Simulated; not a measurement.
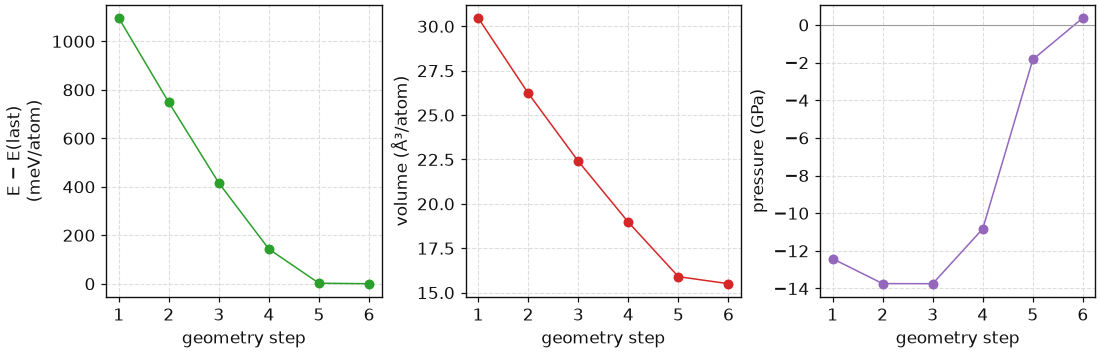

History of a geometry optimisation. The run: S (Im-3m, 1 atom in the cell), by the program, DFT r2SCAN, scalar-relativistic, plane waves, PAW; cutoff 500 eV, 6×6×6 k-mesh, Gaussian smearing of 0.1 eV. Atoms and cell relax. A closing SCF on a freshly chosen basis isn't drawn.

The optimisation met its thresholds at geometry 6, counting the start as the first. The energy fell by about 1100 meV/atom from the first step to the last. All forces vanish by symmetry, so only the cell moves. The volume shrinks from 30.5 to 15.5 Å³ per atom (−49 %), as the pressure goes from −12 GPa to 0.37 GPa.

Cost: the r2SCAN cell relaxation behind this took 7.3 s on one thread (processor not recorded). The program was a development build.
